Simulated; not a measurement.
**What a change does: single-point calculation on Mo$_{2}$C**

System: Mo$_{2}$C (slab, 6 atoms in the cell).
Method of run 1: DFT, PBE, dispersion d3bj, plane waves, PAW, no spin polarisation.

Text and figures count atoms from 1; the logs count them from 0 in places.

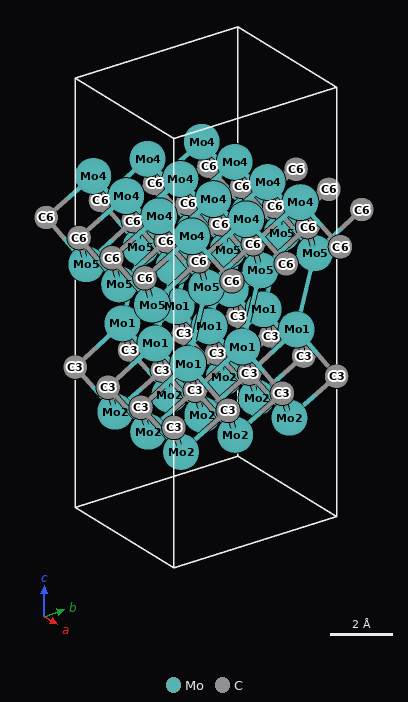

**Figure 1.** The structure as given in the input (ball-and-stick view of the 3 × 3 repeat of the cell, with the vacuum cut short, seen slightly off an axis; bonded neighbours outside the cell are drawn too; atoms are numbered from 1 in the order of the input). Near neighbours in the crystal (not all of them lie inside the picture): Mo has 3 C at 2.13 Å and 1 Mo at 2.57 Å; Mo has 3 C at 2.08 Å; C has 6 Mo at 2.08 to 2.13 Å.

**Input file, run 1**
```yaml
crystal:
  lattice:
    - [2.8837299882, 0.0, 0.0]
    - [-1.4418649941, 2.4973834275, 0.0]
    - [0.0, 0.0, 22.5975467059]
  atoms:
    - { symbol: Mo, position: [0.3333333333, 0.6666666667, 0.312747634] }
    - { symbol: Mo, position: [0.6666666667, 0.3333333333, 0.1991366611] }
    - { symbol: C, position: [0.0, 0.0, 0.2543108702] }
    - { symbol: Mo, position: [0.0, 1.3333333333, 0.5318978693] }
    - { symbol: Mo, position: [0.3333333333, 1.0, 0.4182875985] }
    - { symbol: C, position: [-0.3333333333, 0.6666666667, 0.4767243881] }
basis:
  ecutwfc: 420
kpoints:
  mp_grid: { grid: [12, 12, 1] }
hamiltonian:
  xc: pbe
  dispersion: d3bj
scf:
  occupations: { method: gaussian, width: 0.1 }
  convergence: { dr2_threshold: 1.0e-09 }
output:
  forces: true
  eigenvalues: true
efield:
  axis: 3
  dipole_correction: true
  ramp_width: 0.04
```

Launched with:
```bash
dft run input.yaml --threads 1 --pin off --max-ram 3072MiB --backend cpu --events-out ev --progress --plain --runs-dir out
```

Hardware: 1 thread of Intel Xeon (Sapphire Rapids), 64 GiB of memory available, shared host.

**Output, shortened to warnings, some set-up lines, iterations and results (run 1)**
```
Basis set: ecut = 420 eV, 3207 PW (Γ), exchange–correlation on 40×40×320 points (8 copies of the dense FFT grid, shifted against one another)
Symmetry: 1 space group operations
k-points: 74 of 144 (time reversal used)
Initial density: superposition of atomic densities (neutral atoms: chi_scale 0, normalization atom), corrected by the library's trained network
[...]
SCF iter   1: F=—  HF=-20325.714493 eV  |F-HF|=—  |Δ(HF+E_count)|=         —  Δρ=6.55e-3  dr2=1.23e-1  ethr=1.77e-3  p=0.000 e·Å  D=1.09e-6 V/Å  ΔV_dip=-0.00 eV  …
SCF iter   2: F=—  HF=-20325.711624 eV  |F-HF|=—  |Δ(HF+E_count)|=   2.87e-3  Δρ=2.21e-3  dr2=7.74e-3  ethr=1.92e-4  p=0.000 e·Å  D=1.79e-4 V/Å  ΔV_dip=-0.00 eV  …
SCF iter   3: F=—  HF=-20325.710635 eV  |F-HF|=—  |Δ(HF+E_count)|=   9.88e-4  Δρ=7.31e-4  dr2=2.71e-3  ethr=1.21e-5  p=-0.000 e·Å  D=-1.19e-4 V/Å  ΔV_dip=0.00 eV  …
SCF iter   4: F=—  HF=-20325.710375 eV  |F-HF|=—  |Δ(HF+E_count)|=   2.60e-4  Δρ=3.54e-4  dr2=3.46e-4  ethr=4.23e-6  p=0.000 e·Å  D=2.58e-5 V/Å  ΔV_dip=-0.00 eV  …
SCF iter   5: F=—  HF=-20325.710340 eV  |F-HF|=—  |Δ(HF+E_count)|=   3.46e-5  Δρ=7.30e-5  dr2=2.73e-5  ethr=5.40e-7  p=-0.000 e·Å  D=-1.81e-5 V/Å  ΔV_dip=0.00 eV  …
SCF iter   6: F=—  HF=-20325.710343 eV  |F-HF|=—  |Δ(HF+E_count)|=   2.25e-6  Δρ=2.10e-5  dr2=1.59e-6  ethr=4.27e-8  p=-0.000 e·Å  D=-3.70e-6 V/Å  ΔV_dip=0.00 eV  …
SCF iter   7: F=—  HF=-20325.710344 eV  |F-HF|=—  |Δ(HF+E_count)|=   8.39e-7  Δρ=6.01e-6  dr2=1.07e-7  ethr=2.49e-9  p=-0.000 e·Å  D=-2.29e-6 V/Å  ΔV_dip=0.00 eV  …
SCF iter   8: F=—  HF=-20325.710344 eV  |F-HF|=—  |Δ(HF+E_count)|=   4.74e-8  Δρ=1.90e-6  dr2=1.17e-8  ethr=1.67e-10  p=-0.000 e·Å  D=-9.85e-7 V/Å  ΔV_dip=0.00 eV  …
SCF iter   9: F=-20325.710344 eV  HF=-20325.710344 eV  |F-HF|=1.53e-10  |Δ(HF+E_count)|=   4.69e-9  Δρ=5.52e-7  dr2=6.72e-10  ethr=1.56e-12  p=-0.000 e·Å  D=-3.47e-8 V/Å  …
SCF 1 converged in 9 iterations: F = -20325.710344 eV  dr2 = 6.72e-10
SCF converged after 9 iterations
Free energy (F): -20325.710344 eV
Harris-Foulkes:  -20325.710344 eV  (|F-HF|=1.53e-10)
Internal energy: -20325.689026 eV  (E = F + TS)
E sigma→0 (E₀):  -20325.699685 eV
Entropy (-TS):   -0.021317 eV (-3.553 meV/atom)
Fermi energy:    6.436697 eV
Dipole field:    D = -0.000009 V/Å  (p = -0.000008 e·Å, saw-weighted, corrected)
Work function:   Φ+ = 4.9261 eV   Φ− = 4.9259 eV
Levels:          The Fermi level and band energies are counted from a zero that moves with the ramp; work functions are not
--- Per-component energies (eV) ---
  E_band       = -1066.724757
  E_kinetic    = 1949.230519
  E_local      = -66913.619987  (includes V_loc(G=0)·N_el)
  E_nonlocal   = 625.447746
  E_hartree    = 32449.009420
  E_xc         = -831.721349
  E_vxc        = -1037.442563  (∫ρ·V_xc dr)
  E_paw        = -13003.085279  (= ΣΔE_a)
  E_vpaw       = -588.358930  (= ΣTr[D̂ρ^β])
  E_aug_tail   = 0.000129  (compensation charges beyond the density's cutoff)
  E_efield     = 0.000000  (sawtooth field / dipole correction)
  E_vefield    = 0.000000  (∫n·V_field dr)
  E_ewald      = 25401.650628
  E_disp       = -2.600854  (pairwise vdW)
  E_smearing   = -0.021317  (= −TS)
  E_closure    = -0.000000  (closes the sum)
  Σ components = -20325.710344   (vs F -20325.710344, Δ=0.00e0)
--- Forces (eV/Å), atoms counted from 1 ---
  atom   1  Mo     0.52566120    -0.45352340    -0.00007043
  atom   2  Mo     0.14248482    -0.02420788     0.00011552
  atom   3  C     -0.04746750    -0.18846137     0.00005017
  atom   4  Mo    -0.14248613     0.02420911     0.00010961
  atom   5  Mo    -0.52565949     0.45352248     0.00002301
  atom   6  C      0.04746709     0.18846266    -0.00022921
  max |Σ_I F_I| component: 1.60e-6 eV/Å
```

For run 2 the input was changed thus:
```diff
-    - { symbol: Mo, position: [0.3333333333, 0.6666666667, 0.312747634] }
+    - { symbol: Mo, position: [0.3333333333, 0.6666666667, 0.3116632289] }
-    - { symbol: C, position: [0.0, 0.0, 0.2543108702] }
-    - { symbol: Mo, position: [0.0, 1.3333333333, 0.5318978693] }
-    - { symbol: Mo, position: [0.3333333333, 1.0, 0.4182875985] }
-    - { symbol: C, position: [-0.3333333333, 0.6666666667, 0.4767243881] }
+    - { symbol: C, position: [0.0, 0.0, 0.2534864807] }
+    - { symbol: Mo, position: [0.1666666667, 1.6666666667, 0.5269488125] }
+    - { symbol: Mo, position: [0.5, 1.3333333333, 0.4144245337] }
+    - { symbol: C, position: [-0.1666666667, 1.0, 0.4726015638] }
-  convergence: { dr2_threshold: 1.0e-09 }
+  mixing: { preconditioner: none }
```

Predict how the results change.

With the same functional and potentials, run 2 lies 24.5 meV per atom lower. The largest force goes from 0.694 to 0.286 eV/Å. The SCF takes 14 iterations against 9.

**Output, shortened to warnings, some set-up lines, iterations and results (run 2)**
```
Basis set: ecut = 420 eV, 3207 PW (Γ), exchange–correlation on 40×40×320 points (8 copies of the dense FFT grid, shifted against one another)
Symmetry: 1 space group operations
k-points: 74 of 144 (time reversal used)
Initial density: superposition of atomic densities (neutral atoms: chi_scale 0, normalization atom), corrected by the library's trained network
[...]
SCF iter   1: F=—  HF=-20325.857941 eV  |F-HF|=—  |Δ(HF+E_count)|=         —  Δρ=5.90e-3  dr2=5.87e-2  ethr=1.77e-3  p=-0.000 e·Å  D=-9.28e-7 V/Å  ΔV_dip=0.00 eV  …
SCF iter   2: F=—  HF=-20326.011576 eV  |F-HF|=—  |Δ(HF+E_count)|=   1.54e-1  Δρ=1.37e-2  dr2=4.42e0  ethr=9.17e-5  p=0.000 e·Å  D=5.41e-4 V/Å  ΔV_dip=-0.01 eV  …
SCF iter   3: F=—  HF=-20325.858315 eV  |F-HF|=—  |Δ(HF+E_count)|=   1.53e-1  Δρ=3.39e-3  dr2=6.63e-2  ethr=9.17e-5  p=-0.001 e·Å  D=-1.59e-3 V/Å  ΔV_dip=0.04 eV  …
SCF iter   4: F=—  HF=-20325.975694 eV  |F-HF|=—  |Δ(HF+E_count)|=   1.17e-1  Δρ=1.25e-2  dr2=8.99e0  ethr=9.17e-5  p=0.027 e·Å  D=3.03e-2 V/Å  ΔV_dip=-0.68 eV  …
SCF iter   5: F=—  HF=-20325.856481 eV  |F-HF|=—  |Δ(HF+E_count)|=   1.19e-1  Δρ=1.63e-3  dr2=5.16e-3  ethr=9.17e-5  p=-0.001 e·Å  D=-7.11e-4 V/Å  ΔV_dip=0.02 eV  …
[... 5 lines ...]
SCF iter  11: F=—  HF=-20325.857148 eV  |F-HF|=—  |Δ(HF+E_count)|=   6.23e-8  Δρ=1.22e-5  dr2=3.63e-7  ethr=2.23e-9  p=0.000 e·Å  D=2.33e-5 V/Å  ΔV_dip=-0.00 eV  …
SCF iter  12: F=—  HF=-20325.857148 eV  |F-HF|=—  |Δ(HF+E_count)|=  3.89e-10  Δρ=5.30e-6  dr2=1.98e-7  ethr=5.68e-10  p=-0.000 e·Å  D=-1.76e-5 V/Å  ΔV_dip=0.00 eV  …
SCF iter  13: F=—  HF=-20325.857148 eV  |F-HF|=—  |Δ(HF+E_count)|=   3.64e-8  Δρ=8.15e-6  dr2=1.40e-6  ethr=3.09e-10  p=-0.000 e·Å  D=-3.64e-6 V/Å  ΔV_dip=0.00 eV  …
SCF iter  14: F=-20325.857148 eV  HF=-20325.857148 eV  |F-HF|=8.11e-9  |Δ(HF+E_count)|=   4.23e-8  Δρ=2.10e-6  dr2=1.25e-8  ethr=1.56e-10  p=0.000 e·Å  D=7.18e-6 V/Å  …
SCF 1 converged in 14 iterations: F = -20325.857148 eV  dr2 = 1.25e-8
SCF converged after 14 iterations
Stability not checked: this state was not tested for a lower state beside it, because the mixer in use, unlike msr1, does not test its closes by its own steps (another_mixer; see scf.mixing.algorithm and scf.lower_state_search)
Free energy (F): -20325.857148 eV
Harris-Foulkes:  -20325.857148 eV  (|F-HF|=8.11e-9)
Internal energy: -20325.837475 eV  (E = F + TS)
E sigma→0 (E₀):  -20325.847312 eV
Entropy (-TS):   -0.019673 eV (-3.279 meV/atom)
Fermi energy:    6.461678 eV
Dipole field:    D = -0.000045 V/Å  (p = -0.000041 e·Å, saw-weighted, corrected)
Work function:   Φ+ = 4.9334 eV   Φ− = 4.9324 eV
Levels:          The Fermi level and band energies are counted from a zero that moves with the ramp; work functions are not
--- Per-component energies (eV) ---
  E_band       = -1072.064761
  E_kinetic    = 1950.871678
  E_local      = -68320.726494  (includes V_loc(G=0)·N_el)
  E_nonlocal   = 625.286361
  E_hartree    = 33149.666727
  E_xc         = -832.502423
  E_vxc        = -1038.490558  (∫ρ·V_xc dr)
  E_paw        = -13003.092126  (= ΣΔE_a)
  E_vpaw       = -588.355240  (= ΣTr[D̂ρ^β])
  E_aug_tail   = 0.000146  (compensation charges beyond the density's cutoff)
  E_efield     = 0.000000  (sawtooth field / dipole correction)
  E_vefield    = 0.000000  (∫n·V_field dr)
  E_ewald      = 26107.288572
  E_disp       = -2.629915  (pairwise vdW)
  E_smearing   = -0.019673  (= −TS)
  E_closure    = -0.000000  (closes the sum)
  Σ components = -20325.857148   (vs F -20325.857148, Δ=0.00e0)
--- Forces (eV/Å), atoms counted from 1 ---
  atom   1  Mo    -0.26977481     0.09595810    -0.00032903
  atom   2  Mo     0.02338948     0.13808033     0.00022604
  atom   3  C     -0.06363400     0.01710282     0.00191600
  atom   4  Mo    -0.02340738    -0.13808910     0.00051219
  atom   5  Mo     0.26976315    -0.09595133     0.00024863
  atom   6  C      0.06366588    -0.01710142    -0.00262109
  max |Σ_I F_I| component: 4.72e-5 eV/Å
```

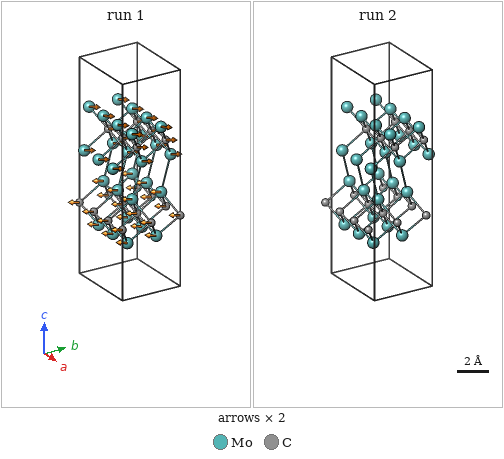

**Figure 2.** The two input geometries at one scale (ball-and-stick view of the 3 × 2 repeat of the cell, with the vacuum cut short, seen slightly off an axis). The orange arrows on the first give the shifts of the atoms relative to the cell, with their mean removed, magnified 2 times. The largest moves, 0.42 Å, are those of Mo and C atoms. By element the largest moves are Mo 0.42 Å, C 0.42 Å. (The mean shift of all atoms is removed.) The cell doesn't change. Among the contacts that change: Mo–Mo 3.063 → 2.648 Å, Mo–Mo 2.571 → 2.897 Å, C–Mo 2.080 → 2.069 Å.

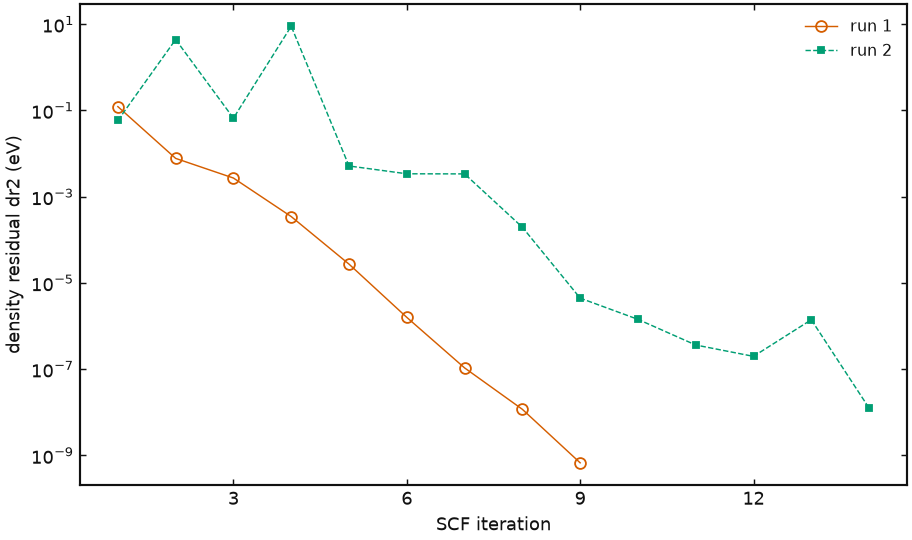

**Figure 3.** Convergence of the two runs: density residual dr2 against the SCF iteration. Run 1 takes 9 iterations in all, and run 2 takes 14.

**The two runs side by side**

```tsv
quantity	run 1	run 2
outcome	converged	converged
free energy per atom (eV)	−3387.6184	−3387.6429
energy per atom, smearing taken to zero (eV)	−3387.6166	−3387.6412
gap on the mesh (eV)	0.00	0.00
largest force (eV/Å)	0.694	0.286
SCF iterations	9	14
irreducible k-points	74	74
plane waves at Γ	3207	3207
wall time (shared host)	27 s	34 s
```
